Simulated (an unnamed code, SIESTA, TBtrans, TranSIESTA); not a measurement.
# Green-function transport: BN in line between two Sn chains (relaxed at zero bias, lead layers held), part 3 of 4

Aim: how much does the transmission of BN in line between two Sn chains (relaxed at zero bias, lead layers held) hang on the level of theory? The current runs along the third cell vector; the first and last atoms are layers of the leads.

SIESTA 5.4.2, the unnamed code, TranSIESTA 5.4.2 and TBtrans 5.4.2; PBE, numerical atomic orbitals (DZP), PseudoDojo norm-conserving files converted to PSML; other levels are named step by step (the session's first sound run).

So far, transmission at the Fermi level: step 3 (the same cell by plane waves) 1.24.

### 6. T(E) at 0 V, case PBE, DZP

This step: PBE, numerical atomic orbitals (DZP), PseudoDojo norm-conserving files converted to PSML; open system by non-equilibrium Green functions (TBtrans 5.4.2).

With the Hamiltonian fixed, the transmission follows on an energy grid along the real axis; no further self-consistency is needed.

TBT.fdf

```
TS.Voltage 0 eV
%block TBT.k
  1 0 0 0.0
  0 1 0 0.0
  0 0 1 0.0
%endblock TBT.k
%block TBT.Contour.line
  from -2.0125 eV to 2.0125 eV
  delta 0.025 eV
  method mid-rule
%endblock TBT.Contour.line
TBT.T.Bulk true
TBT.DOS.Gf true
TBT.T.Eig 3
TBT.Elecs.Eta 0.0001 eV
TBT.DOS.A true
TBT.Current.Orb true
%include DEV.fdf
```

Started as:

```bash
OMP_NUM_THREADS=1 mpirun -n 4 tbtrans TBT.fdf > dzp.tbt0.out
```

The log of the run:

```text
[set-up: chosen lines alone; mixer, timer, moment and ruler lines and repeats of a warning are left out throughout]
                           *  WELCOME TO TBtrans  *
reinit: Reading from file TBT.fdf
reinit: System Label: DEV
tbt: Number of transport k-points = 1
tbt: Electronic temperature (reference)             =  300.0000 K
tbt: No applied bias
tbt:           >> Electrodes <<
tbt: >> Left
tbt:   Chemical shift                               =    0.000000 eV
tbt:   Electronic temperature                       =  300.000000 K
tbt:   Electrode self-energy imaginary Eta          =  0.1000E-03 eV
tbt: >> Right
tbt:   Chemical shift                               =    0.000000 eV
tbt:   Electronic temperature                       =  300.000000 K
tbt:   Electrode self-energy imaginary Eta          =  0.1000E-03 eV
ts:              >> TBtrans contour <<
 Left principal cell is perfect!
 Right principal cell is perfect!
Region (6): [A]-device
  [ 4 -- 9 ]
  [ 1 -- 3 ]
  [ 4 -- 6 ]
  [ 10 -- 12 ]
  [ 8 -- 9 ]
Region (3): [TRI] device region
tbt: Estimated file size of DEV.TBT.nc: 4.795 MB
[...]
Currents (ensure entire Fermi function window):
Left -> Right, V [V] / I [A]:  0.00000     V /  0.00000     A
Left -> Right, V [V] / P [W]:  0.00000     V /  0.00000     W
```

Numbers from this step:

- transmission at the Fermi level: 1.168
- open channels of the lead: 2.999
- conductance: 1.167 G₀
- thermopower: -0.1605 μV/K

One spin. The transmission by energy, zero at the Fermi level:

| energy (eV) | transmission |
| --- | --- |
| -2.0000 | 0.0716 |
| -1.7500 | 0.0716 |
| -1.5000 | 0.0714 |
| -1.2500 | 0.0712 |
| -1.0000 | 0.0709 |
| -0.7500 | 0.266 |
| -0.5000 | 0.953 |
| -0.2500 | 1.14 |
| 0.0000 | 1.17 |
| 0.0500 | 1.17 |
| 0.2500 | 1.16 |
| 0.5000 | 1.13 |
| 0.7500 | 1.11 |
| 1.0000 | 1.09 |
| 1.2500 | 1.09 |
| 1.5000 | 1.10 |
| 1.7500 | 1.12 |
| 2.0000 | 1.12 |

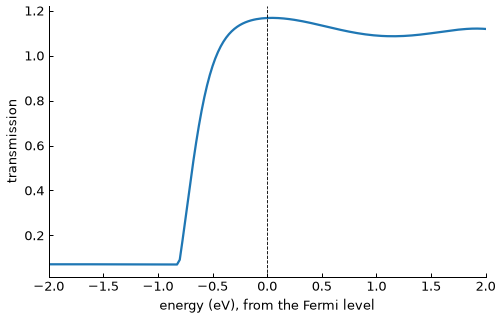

Transmission, plotted against energy.

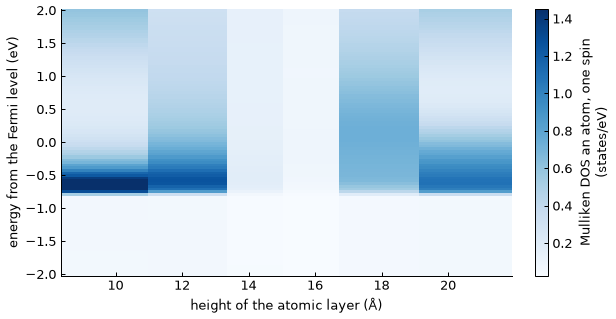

Mulliken DOS an atom, one spin over height of the atomic layer and energy from the Fermi level.

One spin. Open channels of the lead against energy, zero at the Fermi level:

| energy (eV) | open channels of the lead |
| --- | --- |
| -2.000 | 1.000 |
| -1.800 | 1.000 |
| -1.600 | 1.000 |
| -1.400 | 1.000 |
| -1.200 | 1.000 |
| -1.000 | 1.000 |
| -0.800 | 2.99 |
| -0.600 | 3.00 |
| -0.400 | 3.00 |
| -0.200 | 3.00 |
| 0.000 | 3.00 |
| 0.200 | 3.00 |
| 0.400 | 3.00 |
| 0.600 | 3.00 |
| 0.800 | 3.00 |
| 1.000 | 3.00 |
| 1.200 | 3.00 |
| 1.400 | 3.00 |
| 1.600 | 3.00 |
| 1.800 | 3.00 |
| 2.000 | 3.00 |

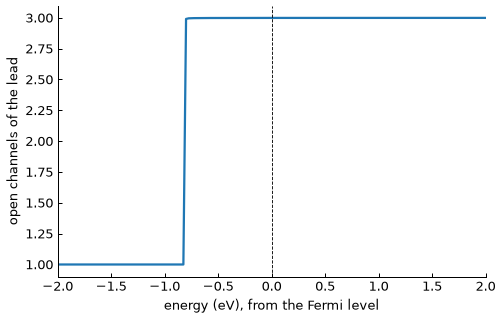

Open channels of the lead against energy.

One spin; device region. Density of states, device against energy, zero at the Fermi level; read off at these points:

| energy (eV) | density of states, device (states/eV) |
| --- | --- |
| -2.00 | 0.314 |
| -1.80 | 0.314 |
| -1.60 | 0.314 |
| -1.40 | 0.313 |
| -1.20 | 0.312 |
| -1.00 | 0.310 |
| -0.80 | 1.51 |
| -0.62 | 4.79 |
| -0.60 | 4.78 |
| -0.40 | 3.94 |
| -0.20 | 3.14 |
| 0.00 | 2.61 |
| 0.20 | 2.23 |
| 0.40 | 1.96 |
| 0.60 | 1.78 |
| 0.80 | 1.68 |
| 1.00 | 1.66 |
| 1.20 | 1.70 |
| 1.40 | 1.77 |
| 1.60 | 1.87 |
| 1.80 | 1.97 |
| 2.00 | 2.06 |

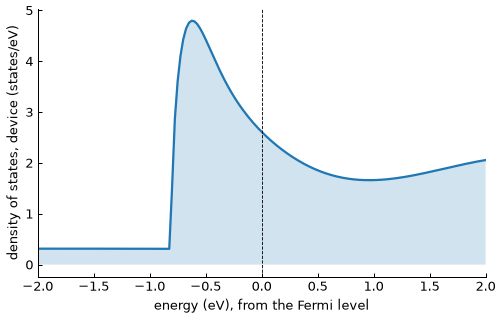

Density of states, device, plotted against energy.

The eigenchannel transmission by energy, zero at the Fermi level:

| energy (eV) | channel 1 | channel 2 | channel 3 |
| --- | --- | --- | --- |
| -2.000 | 0.0716 | 9.8e-13 | 8.9e-14 |
| -1.800 | 0.0716 | 9.5e-13 | 7.4e-14 |
| -1.600 | 0.0715 | 9.2e-13 | 6.0e-14 |
| -1.400 | 0.0713 | 9.0e-13 | 3.1e-13 |
| -1.200 | 0.0711 | 3.1e-12 | 3.1e-12 |
| -1.000 | 0.0709 | 6.5e-11 | 6.5e-11 |
| -0.800 | 0.0706 | 0.0106 | 0.0106 |
| -0.600 | 0.342 | 0.342 | 0.0704 |
| -0.400 | 0.496 | 0.496 | 0.0701 |
| -0.200 | 0.539 | 0.539 | 0.0698 |
| 0.000 | 0.549 | 0.549 | 0.0695 |
| 0.200 | 0.547 | 0.547 | 0.0693 |
| 0.400 | 0.538 | 0.538 | 0.0692 |
| 0.600 | 0.527 | 0.527 | 0.0692 |
| 0.800 | 0.517 | 0.517 | 0.0693 |
| 1.000 | 0.510 | 0.510 | 0.0696 |
| 1.200 | 0.508 | 0.508 | 0.0700 |
| 1.400 | 0.511 | 0.511 | 0.0707 |
| 1.600 | 0.517 | 0.517 | 0.0717 |
| 1.800 | 0.523 | 0.523 | 0.0729 |
| 2.000 | 0.522 | 0.522 | 0.0744 |

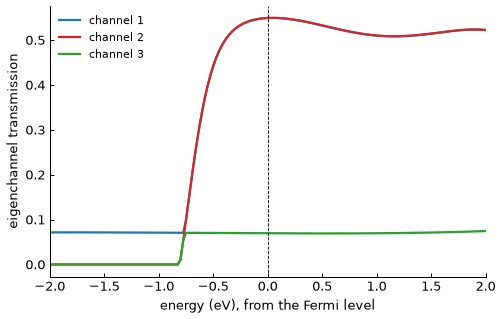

Eigenchannel transmission, plotted against energy.

The conductance is 1.17 G0. The largest eigenchannels at the Fermi level pass 0.55, 0.55 and 0.070. By hand: With G0 = 2e²/h = 77.48 µS, G = 1.17 × 77.48 µS = 90.4 µS, a resistance of 11.1 kΩ. The shot noise follows from the channels: F = ΣT(1 − T)/ΣT = 0.560 / 1.17 = 0.48.

### 7. The junction at zero bias, case basis SZP

This step: PBE, numerical atomic orbitals (SZP), PseudoDojo norm-conserving files converted to PSML; open system by non-equilibrium Green functions (TranSIESTA 5.4.2).

Changed here: basis SZP. A smaller basis is cheaper as a rule and a larger one more complete; the conductance shows what that is worth. The electrode was run again at this level first.

DEV.fdf

```
SystemLabel DEV
NumberOfAtoms 12
NumberOfSpecies 3
%block ChemicalSpeciesLabel
  1 50 Sn
  2 5 B
  3 7 N
%endblock ChemicalSpeciesLabel
LatticeConstant 1.0 Ang
%block LatticeVectors
  9.000000 0.000000 0.000000
  0.000000 9.000000 0.000000
  0.000000 0.000000 30.110600
%endblock LatticeVectors
AtomicCoordinatesFormat Ang
%block AtomicCoordinatesAndAtomicSpecies
  4.500000 4.500000 1.375000 1
  4.500000 4.500000 4.125000 1
  4.500000 4.500000 6.875000 1
  4.500000 4.500000 9.658647 1
  4.500000 4.500000 12.273321 1
  4.500000 4.500000 14.402402 2
  4.500000 4.500000 15.699085 3
  4.500000 4.500000 17.712820 1
  4.500000 4.500000 20.520233 1
  4.500000 4.500000 23.235600 1
  4.500000 4.500000 25.985600 1
  4.500000 4.500000 28.735600 1
%endblock AtomicCoordinatesAndAtomicSpecies
XC.Functional GGA
XC.Authors PBE
PAO.BasisSize SZP
PAO.EnergyShift 0.01 Ry
PAO.SplitNorm 0.15
Mesh.Cutoff 300 Ry
ElectronicTemperature 300 K
Spin non-polarized
MaxSCFIterations 200
SCF.MustConverge true
SCF.DM.Tolerance 0.002
SCF.H.Tolerance 0.03 eV
TS.SCF.DM.Tolerance 0.0001
TS.SCF.H.Tolerance 2.205e-04 Ry
SCF.Mixer.Method Pulay
SCF.Mixer.Weight 0.1
SCF.Mixer.History 10
WriteMullikenPop 1
%block kgrid.MonkhorstPack
  1 0 0 0.0
  0 1 0 0.0
  0 0 5 0.0
%endblock kgrid.MonkhorstPack
%block TS.Elecs
  Left
  Right
%endblock TS.Elecs
%block TS.Elec.Left
  HS ELEC.TSHS
  DM-init bulk
  chemical-potential Left
  semi-inf-direction -A3
  electrode-position 1
  bulk true
  Eta 0.0001 eV
  Out-of-core true
  tbt.Out-of-core false
%endblock TS.Elec.Left
%block TS.Elec.Right
  HS ELEC.TSHS
  DM-init bulk
  chemical-potential Right
  semi-inf-direction +A3
  electrode-position end -1
  bulk true
  Eta 0.0001 eV
  Out-of-core true
  tbt.Out-of-core false
%endblock TS.Elec.Right
%block TS.ChemPots
  Left
  Right
%endblock TS.ChemPots
%block TS.ChemPot.Left
  mu V/2
  contour.eq
    begin
      C-Left
      T-Left
    end
%endblock TS.ChemPot.Left
%block TS.Contour.C-Left
  part circle
  from -50.0 eV + V/2 to -10 kT + V/2
  points 25
  method g-legendre
%endblock TS.Contour.C-Left
%block TS.Contour.T-Left
  part tail
  from prev to inf
  points 10
  method g-fermi
%endblock TS.Contour.T-Left
%block TS.ChemPot.Right
  mu -V/2
  contour.eq
    begin
      C-Right
      T-Right
    end
%endblock TS.ChemPot.Right
%block TS.Contour.C-Right
  part circle
  from -50.0 eV - V/2 to -10 kT - V/2
  points 25
  method g-legendre
%endblock TS.Contour.C-Right
%block TS.Contour.T-Right
  part tail
  from prev to inf
  points 10
  method g-fermi
%endblock TS.Contour.T-Right
TS.Elecs.Neglect.Principal true
TS.Contours.Eq.Pole 2.5 eV
%block TS.Contours.nEq
  neq
%endblock TS.Contours.nEq
%block TS.Contour.nEq.neq
  part line
  from -|V|/2 - 5 kT to |V|/2 + 5 kT
  delta 0.02 eV
  method mid-rule
%endblock TS.Contour.nEq.neq
SaveElectrostaticPotential true
DM.UseSaveDM true
SolutionMethod transiesta
TS.Voltage 0 eV
TS.SCF.dQ.Converge false
TS.Contours.nEq.Eta 0.005 eV
```

Started as:

```bash
OMP_NUM_THREADS=1 mpirun -n 4 siesta DEV.fdf > szp.scf0.out
```

The log of the run:

```text
[...]
initatomlists: Number of atoms, orbitals, and projectors:     12   158   196
siesta: k-grid: Number of k-points = 3
ts: Voltage                                         =    0.0000 Volts
Attempting to read DM, EDM from TSDE file... Failed...
Attempting to read DM from file... Failed...
InitMesh: MESH = 96 x 96 x 320 = 2949120
[...]
iscf     Eharris(eV)        E_KS(eV)     FreeEng(eV)     dDmax    Ef(eV) dHmax(eV)
[...]
ts-scf:   10   -25797.514097   -25797.513668   -25797.513668  0.000405 -4.357333  0.008138
[...]
ts-q:    63.191    41.129     0.795    41.129     0.889  0.433E-02
ts-scf:   13   -25797.514532   -25797.515282   -25797.515282  0.000022 -4.357333  0.000188
[...]
SCF Convergence by DM+H criterion
max |DM_out - DM_in|         :     0.0000222504
max |H_out - H_in|      (eV) :     0.0001882457
     Q(TS) - Q(dev)          :     0.0043258906
SCF cycle converged after 13 iterations
Total charge                  [Q]  :    148.00433
Excess charge                [dQ]  :  4.32589E-03
siesta:         Total =  -21775.301444
siesta:         Fermi =      -4.357333
dhscf: Vacuum level (max, mean) =    0.168487    0.052312 eV
Job completed
```

The open region is not held to a fixed charge; it ends 0.0043 electron over neutrality, which is small. The largest force on an atom between the electrode layers and over 3 Å from them is 2.7 eV/Å.

### 8. Transmission at zero bias, case basis SZP

This step: PBE, numerical atomic orbitals (SZP), PseudoDojo norm-conserving files converted to PSML; open system by non-equilibrium Green functions (TBtrans 5.4.2).

TBT.fdf is that of step 6.

Started as:

```bash
OMP_NUM_THREADS=1 mpirun -n 4 tbtrans TBT.fdf > szp.tbt0.out
```

The log of the run:

```text
[set-up: chosen lines alone; mixer, timer, moment and ruler lines and repeats of a warning are left out throughout]
                           *  WELCOME TO TBtrans  *
reinit: Reading from file TBT.fdf
reinit: System Label: DEV
tbt: Number of transport k-points = 1
tbt: Electronic temperature (reference)             =  300.0000 K
tbt: No applied bias
tbt:           >> Electrodes <<
tbt: >> Left
tbt:   Chemical shift                               =    0.000000 eV
tbt:   Electronic temperature                       =  300.000000 K
[...]
tbt:   Chemical shift                               =    0.000000 eV
tbt:   Electronic temperature                       =  300.000000 K
tbt:   Electrode self-energy imaginary Eta          =  0.1000E-03 eV
ts:              >> TBtrans contour <<
 Left principal cell is perfect!
 Right principal cell is perfect!
Region (6): [A]-device
  [ 4 -- 9 ]
  [ 1 -- 3 ]
  [ 4 -- 6 ]
  [ 10 -- 12 ]
  [ 8 -- 9 ]
Region (3): [TRI] device region
tbt: Estimated file size of DEV.TBT.nc: 2.776 MB
[...]
Currents (ensure entire Fermi function window):
Left -> Right, V [V] / I [A]:  0.00000     V /  0.00000     A
Left -> Right, V [V] / P [W]:  0.00000     V /  0.00000     W
```

One spin. Table of transmission by energy, zero at the Fermi level:

| energy (eV) | transmission |
| --- | --- |
| -2.0000 | 0.0621 |
| -1.7500 | 0.0629 |
| -1.5000 | 0.0633 |
| -1.2500 | 0.0635 |
| -1.0000 | 0.0637 |
| -0.7500 | 0.236 |
| -0.5000 | 0.891 |
| -0.2500 | 1.09 |
| 0.0000 | 1.12 |
| 0.2500 | 1.10 |
| 0.5000 | 1.07 |
| 0.7500 | 1.04 |
| 1.0000 | 1.03 |
| 1.2500 | 1.04 |
| 1.5000 | 1.06 |
| 1.7500 | 1.09 |
| 2.0000 | 1.10 |

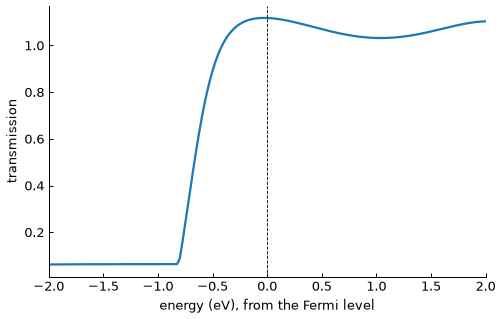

Transmission, plotted against energy.

The conductance is 1.12 G0, 4.3 % under that of the case PBE, DZP. The largest eigenchannels at the Fermi level pass 0.53, 0.53 and 0.063.

### 9. Self-consistent junction, 0 V, case basis TZP

This step: PBE, numerical atomic orbitals (TZP), PseudoDojo norm-conserving files converted to PSML; open system by non-equilibrium Green functions (TranSIESTA 5.4.2).

Changed here: basis TZP. A smaller basis is cheaper as a rule and a larger one more complete; the conductance shows what that is worth. The electrode was run again at this level first.

DEV.fdf: that of step 7 with these lines changed.

```diff
@@ -31,3 +31,3 @@
 XC.Authors PBE
-PAO.BasisSize SZP
+PAO.BasisSize TZP
 PAO.EnergyShift 0.01 Ry
```

Started as:

```bash
OMP_NUM_THREADS=1 mpirun -n 4 siesta DEV.fdf > tzp.scf0.out
```

The log of the run:

```text
[...]
initatomlists: Number of atoms, orbitals, and projectors:     12   254   196
siesta: k-grid: Number of k-points = 3
ts: Voltage                                         =    0.0000 Volts
Attempting to read DM, EDM from TSDE file... Failed...
Attempting to read DM from file... Failed...
InitMesh: MESH = 96 x 96 x 320 = 2949120
[...]
iscf     Eharris(eV)        E_KS(eV)     FreeEng(eV)     dDmax    Ef(eV) dHmax(eV)
[...]
ts-scf:   11   -25802.900116   -25802.815376   -25802.815376  0.002561 -4.129217  0.036489
[...]
ts-q:    62.983    40.945     1.024    40.945     1.053  0.368E-02
ts-scf:   14   -25802.844864   -25802.844579   -25802.844579  0.000012 -4.129217  0.000419
[...]
SCF Convergence by DM+H criterion
max |DM_out - DM_in|         :     0.0000115486
max |H_out - H_in|      (eV) :     0.0004187199
     Q(TS) - Q(dev)          :     0.0036797788
SCF cycle converged after 14 iterations
Total charge                  [Q]  :    148.00368
Excess charge                [dQ]  :  3.67978E-03
siesta:         Total =  -21779.017802
siesta:         Fermi =      -4.129217
dhscf: Vacuum level (max, mean) =    0.093120    0.004103 eV
Job completed
```

The open region is not held to a fixed charge; it ends 0.0037 electron over neutrality, which is small.

### 10. Transmission at zero bias, case basis TZP

This step: PBE, numerical atomic orbitals (TZP), PseudoDojo norm-conserving files converted to PSML; open system by non-equilibrium Green functions (TBtrans 5.4.2).

TBT.fdf is that of step 8.

Started as:

```bash
OMP_NUM_THREADS=1 mpirun -n 4 tbtrans TBT.fdf > tzp.tbt0.out
```

The log of the run:

```text
[set-up: chosen lines alone; mixer, timer, moment and ruler lines and repeats of a warning are left out throughout]
                           *  WELCOME TO TBtrans  *
reinit: Reading from file TBT.fdf
reinit: System Label: DEV
tbt: Number of transport k-points = 1
tbt: Electronic temperature (reference)             =  300.0000 K
tbt: No applied bias
tbt:           >> Electrodes <<
tbt: >> Left
tbt:   Chemical shift                               =    0.000000 eV
tbt:   Electronic temperature                       =  300.000000 K
[...]
tbt:   Chemical shift                               =    0.000000 eV
tbt:   Electronic temperature                       =  300.000000 K
tbt:   Electrode self-energy imaginary Eta          =  0.1000E-03 eV
ts:              >> TBtrans contour <<
 Left principal cell is perfect!
 Right principal cell is perfect!
Region (6): [A]-device
  [ 4 -- 9 ]
  [ 1 -- 3 ]
  [ 4 -- 6 ]
  [ 10 -- 12 ]
  [ 8 -- 9 ]
Region (3): [TRI] device region
tbt: Estimated file size of DEV.TBT.nc: 7.365 MB
[...]
Currents (ensure entire Fermi function window):
Left -> Right, V [V] / I [A]:  0.00000     V /  0.00000     A
Left -> Right, V [V] / P [W]:  0.00000     V /  0.00000     W
```

One spin. Table of transmission by energy, zero at the Fermi level:

| energy (eV) | transmission |
| --- | --- |
| -2.0000 | 0.0719 |
| -1.7500 | 0.0719 |
| -1.5000 | 0.0717 |
| -1.2500 | 0.0714 |
| -1.0000 | 0.0710 |
| -0.7500 | 0.265 |
| -0.5000 | 0.947 |
| -0.2500 | 1.13 |
| 0.0000 | 1.16 |
| 0.0500 | 1.16 |
| 0.2500 | 1.15 |
| 0.5000 | 1.13 |
| 0.7500 | 1.10 |
| 1.0000 | 1.09 |
| 1.2500 | 1.09 |
| 1.5000 | 1.10 |
| 1.7500 | 1.12 |
| 2.0000 | 1.12 |

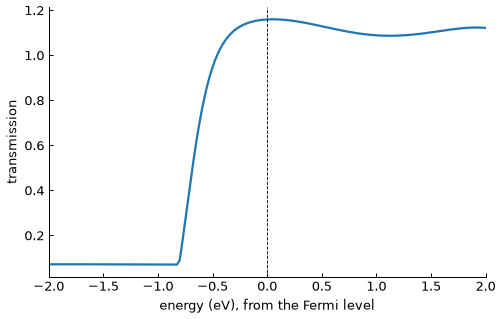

Transmission, plotted against energy.

The conductance is 1.16 G0, 0.70 % under that of the case PBE, DZP. The largest eigenchannels at the Fermi level pass 0.54, 0.54 and 0.070.

### 11. The junction at zero bias, case basis SZ

This step: PBE, numerical atomic orbitals (SZ), PseudoDojo norm-conserving files converted to PSML; open system by non-equilibrium Green functions (TranSIESTA 5.4.2).

Changed here: basis SZ. A smaller basis is cheaper as a rule and a larger one more complete; the conductance shows what that is worth. The electrode was run again at this level first.

DEV.fdf: that of step 9 with these lines changed.

```diff
@@ -31,3 +31,3 @@
 XC.Authors PBE
-PAO.BasisSize TZP
+PAO.BasisSize SZ
 PAO.EnergyShift 0.01 Ry
```

Started as:

```bash
OMP_NUM_THREADS=1 mpirun -n 4 siesta DEV.fdf > sz.scf0.out
```

The log of the run:

```text
[...]
initatomlists: Number of atoms, orbitals, and projectors:     12    98   196
siesta: k-grid: Number of k-points = 3
ts: Voltage                                         =    0.0000 Volts
Attempting to read DM, EDM from TSDE file... Failed...
Attempting to read DM from file... Failed...
InitMesh: MESH = 96 x 96 x 320 = 2949120
[...]
iscf     Eharris(eV)        E_KS(eV)     FreeEng(eV)     dDmax    Ef(eV) dHmax(eV)
[...]
ts-scf:   11   -25844.730662   -25844.775455   -25844.775455  0.001957 -4.039292  0.019574
[...]
ts-q:    63.354    41.243     0.624    41.243     0.777 -0.223E-02
ts-scf:   14   -25844.788108   -25844.788022   -25844.788022  0.000004 -4.039292  0.000169
[...]
SCF Convergence by DM+H criterion
max |DM_out - DM_in|         :     0.0000038482
max |H_out - H_in|      (eV) :     0.0001689614
     Q(TS) - Q(dev)          :    -0.0022330294
SCF cycle converged after 14 iterations
Total charge                  [Q]  :    147.99777
Excess charge                [dQ]  : -2.23303E-03
siesta:         Total =  -21767.712280
siesta:         Fermi =      -4.039292
dhscf: Vacuum level (max, mean) =    0.317200    0.068406 eV
Job completed
```

The open region is not held to a fixed charge; it ends 0.0022 electron under neutrality, which is small. The largest force on an atom between the electrode layers and over 3 Å from them is 3.6 eV/Å.

### 12. T(E) at 0 V, case basis SZ

This step: PBE, numerical atomic orbitals (SZ), PseudoDojo norm-conserving files converted to PSML; open system by non-equilibrium Green functions (TBtrans 5.4.2).

TBT.fdf is that of step 10.

Started as:

```bash
OMP_NUM_THREADS=1 mpirun -n 4 tbtrans TBT.fdf > sz.tbt0.out
```

The log of the run:

```text
[set-up: chosen lines alone; mixer, timer, moment and ruler lines and repeats of a warning are left out throughout]
                           *  WELCOME TO TBtrans  *
reinit: Reading from file TBT.fdf
reinit: System Label: DEV
tbt: Number of transport k-points = 1
tbt: Electronic temperature (reference)             =  300.0000 K
tbt: No applied bias
tbt:           >> Electrodes <<
tbt: >> Left
tbt:   Chemical shift                               =    0.000000 eV
tbt:   Electronic temperature                       =  300.000000 K
[...]
tbt:   Electronic temperature                       =  300.000000 K
tbt:   Electrode self-energy imaginary Eta          =  0.1000E-03 eV
ts:              >> TBtrans contour <<
 Left principal cell is perfect!
 Right principal cell is perfect!
Region (6): [A]-device
  [ 4 -- 9 ]
  [ 1 -- 3 ]
  [ 4 -- 6 ]
  [ 10 -- 12 ]
  [ 8 -- 9 ]
Region (3): [TRI] device region
tbt: Estimated file size of DEV.TBT.nc: 982.324 kB
[...]
Currents (ensure entire Fermi function window):
Left -> Right, V [V] / I [A]:  0.00000     V /  0.00000     A
Left -> Right, V [V] / P [W]:  0.00000     V /  0.00000     W
```

One spin. The transmission by energy, zero at the Fermi level:

| energy (eV) | transmission |
| --- | --- |
| -2.000 | 0.0691 |
| -1.500 | 0.0733 |
| -1.000 | 0.0772 |
| -0.500 | 1.01 |
| 0.000 | 1.25 |
| 0.225 | 1.26 |
| 0.500 | 1.25 |
| 1.000 | 1.17 |
| 1.500 | 1.11 |
| 2.000 | 1.07 |

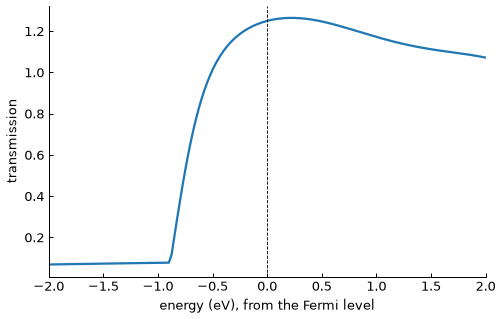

Transmission, plotted against energy.

The conductance is 1.25 G0, 7.0 % over that of the case PBE, DZP. The largest eigenchannels at the Fermi level pass 0.58, 0.58 and 0.083.

(Part 3 of 4 ends here.)

[Logs are printed without paths, hosts, clocks, repeated set-up lines and the standing remarks that a program may print on its own settings, such as how far it seeks lower states.]

[Hosts, paths, dates, database ids (printed as entryN), source tags and the programs' standing remarks are cut or masked in the printed files.]

[The hand estimate by Mott's formula is printed only where it lies within 25 % of the full integral.]
